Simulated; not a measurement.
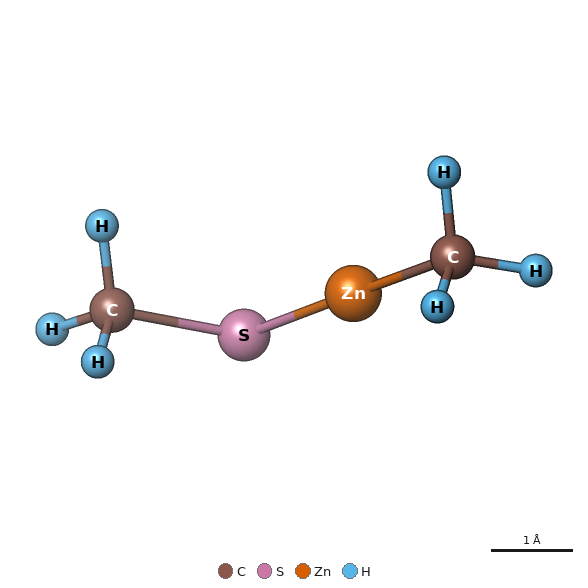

The structure as it stands in the input.

Input:

```yaml
crystal:
  periodic: [false, false, false]
  atoms:
    - {symbol: C, position_ang: [-0.661192, 1.983661, -1.134597]}
    - {symbol: S, position_ang: [0.817765, 1.780228, -0.085678]}
    - {symbol: Zn, position_ang: [0.661770, -0.297450, 0.534292]}
    - {symbol: C, position_ang: [0.549087, -2.144541, 1.102572]}
    - {symbol: H, position_ang: [-0.636741, 1.325152, -2.002019]}
    - {symbol: H, position_ang: [-1.581136, 1.820538, -0.574467]}
    - {symbol: H, position_ang: [-0.652990, 3.015076, -1.487065]}
    - {symbol: H, position_ang: [1.405899, -2.402726, 1.729022]}
    - {symbol: H, position_ang: [-0.361317, -2.316511, 1.680639]}
    - {symbol: H, position_ang: [0.542053, -2.814527, 0.240200]}
basis:
  gaussian: {orbitals: "6-31G*"}
magnetization: {spin_polarized: true, initial_magnetization: 0}
hamiltonian: {xc: {name: r2SCAN}}
md: {timestep: 1 fs, n_steps: 50, ensemble: nvt_nose_hoover, temperature: 1500, initial_velocities: maxwell_boltzmann, seed: 896}
```

Command:

```sh
dft run in.yaml --threads 4 --pin off --events-out ev --progress --plain --max-ram 10444MiB
```

What the program printed (its end):

```
mean field -61415.19862720 eV, -2256.9669208329 hartree, gradient 2.6e-5 eV, S^2 0.000000; 1 other end points of the search recorded, 0 dependent functions left out
the calculation of the forces begins
reference -61415.19864274 eV, -2256.9669214038 hartree; 32, 32 occupied and 65, 65 virtual orbitals, 1198 factors
md step    50: t =    50.00 fs  T =  1097.7 K  F+E_penalty+E_count = -61415.19862720 eV  E_kin = 1.135072 eV  conserved = -61414.15655471 eV  (35 SCF iters)
Total energy: -61415.19864274 eV, -2256.9669214038 hartree
Atom 0 at    -0.598006     1.803279    -1.020631 Å, force    -0.780823    -0.822544    -1.532078 eV/Å
Atom 1 at     0.975183     1.735001    -0.063092 Å, force    -0.270844     0.227004     0.086549 eV/Å
Atom 2 at     0.513308    -0.253849     0.500416 Å, force     0.683494    -0.505093     0.172600 eV/Å
Atom 3 at     0.788334    -2.031149     1.085310 Å, force    -1.206303    -2.117196     0.198725 eV/Å
Atom 4 at    -0.362170     1.523837    -2.122109 Å, force    -0.596039     0.308498     1.699470 eV/Å
Atom 5 at    -1.424430     1.095628    -0.616942 Å, force     1.155748     1.164576    -0.698912 eV/Å
Atom 6 at    -0.992546     2.838170    -1.038360 Å, force     0.081347    -0.462325     0.182495 eV/Å
Atom 7 at     1.755465    -2.010831     1.663761 Å, force    -0.875123    -0.316261    -0.338119 eV/Å
Atom 8 at    -0.051733    -2.525460     1.694929 Å, force     1.136713     1.188504     0.034018 eV/Å
Atom 9 at     0.810111    -2.885672     0.331598 Å, force     0.671830     1.334837     0.195253 eV/Å
Dipole moment:    -0.392250    -0.289307    -0.077247 e Å
```

The run converged.

Cost: the run behind this (10 atoms in its input) took 3.3 min (wall time) on 4 threads of Arm Neoverse V2. The host was shared, so the time is rough. The program was a development build.
